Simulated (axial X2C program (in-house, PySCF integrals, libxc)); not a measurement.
## CsSe: relativistic diatomic calculation

CsSe, single determinant with Ω = 1/2 (not the lowest found). Computed at this level: PBE0, two-component X2C with atomic mean-field Coulomb and Gaunt terms, Cs dyall-cv3z, Se dyall-cv3z (cores contracted) (axial X2C program (in-house, PySCF integrals, libxc)).

**Input**
```
{"zs": [55, 34], "q": 0, "bas": ["dyall-cv3z", "dyall-cv3z"], "levels": ["PBE0", "HF", "BP86"], "cc": true, "r0": 3.16, "thr": -2.0, "nmax": 90, "npts": 10, "nst": 2, "ntry": 6}
```

The line is the task of a batch: nuclear charges, charge, bases, the levels to run, a first guess of the distance and further settings. This report covers PBE0 with spin-orbit coupling. The log is that of the reference distance 3.198 Å.

Hardware: 1 thread of Arm Neoverse V1, 24 GiB of memory available, shared host.

The run was one of a batch that the task file lists, launched with:
```bash
python <driver script> task.json out
```

**Output**
```
two-component X2C + atomic mean field  PBE0
basis functions 244  fitting functions 1302  grid points 5807
iter        total energy     max residual
   1     -10211.447611748     6.95e-01
   2     -10211.500807854     1.01e-03
   3     -10211.500821671     7.00e-04
   4     -10211.500832233     2.59e-04
   5     -10211.500833794     2.51e-04
   6     -10211.500836575     2.14e-04
   7     -10211.500841944     3.82e-04
   8     -10211.500843297     1.62e-04
   9     -10211.500843572     4.53e-05
  10     -10211.500843627     1.06e-05
  11     -10211.500843629     7.56e-06
converged
one-electron -14634.86639799  Coulomb 4402.17914389  exact exchange -69.54614643  xc functional -212.86761488  nuclear repulsion 309.43132721  atomic mean-field constant -5.83115543
```

**The points of the curve**

| R (Å) | E (hartree) | dipole (D; origin at the first atom, positive when the second is positive) | highest filled (eV) | lowest empty (eV) |
| --- | --- | --- | --- | --- |
| 2.782 | −10211.497145 | −8.76 | −4.78 | −2.38 |
| 2.910 | −10211.500415 | −9.46 | −4.64 | −2.38 |
| 3.006 | −10211.501080 | −9.98 | −4.57 | −2.37 |
| 3.102 | −10211.500861 | −10.24 | −4.48 | −2.40 |
| 3.198 | −10211.500844 | −10.64 | −4.31 | −2.29 |
| 3.310 | −10211.499786 | −11.19 | −4.17 | −2.18 |
| 3.422 | −10211.497778 | −11.75 | −4.06 | −2.07 |
| 3.566 | −10211.494262 | −12.47 | −3.93 | −1.95 |
| 3.742 | −10211.489075 | −13.33 | −3.78 | −1.82 |

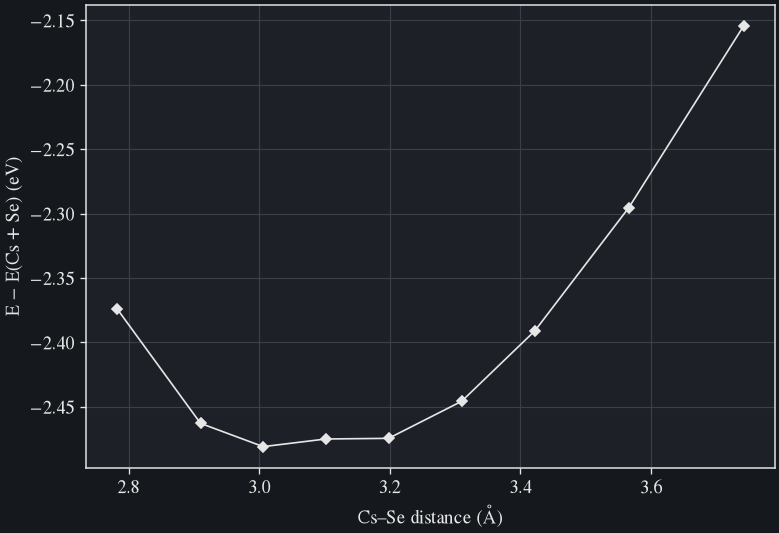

**Figure 1.** Energy at 9 bond lengths, for one set of occupations held fixed; the line joins the points. The lowest point is at 3.01 Å; the points are too few or too rough near it for spectroscopic constants. The lowest point lies 2.48 eV below Cs + Se.

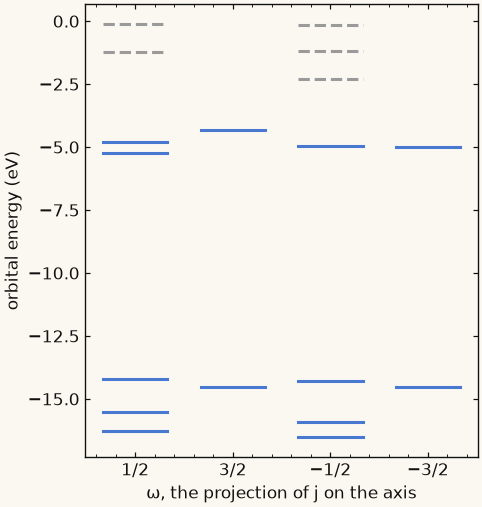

**Figure 2.** Orbital energies near the frontier at 3.20 Å, filled (solid) and empty (dashed). The highest filled spinor (3/2; 91 % Se p, 7 % Cs d) lies at −4.31 eV, the lowest empty one (−1/2; 85 % Se p, 9 % Cs d) at −2.29 eV.

**Summary**

- outcome: converged
- wall time: 17 s
- peak memory: 1.1 GiB

**Notes**

Caveats: curve is not smooth near the minimum; 9 of the 10 points asked for were kept.
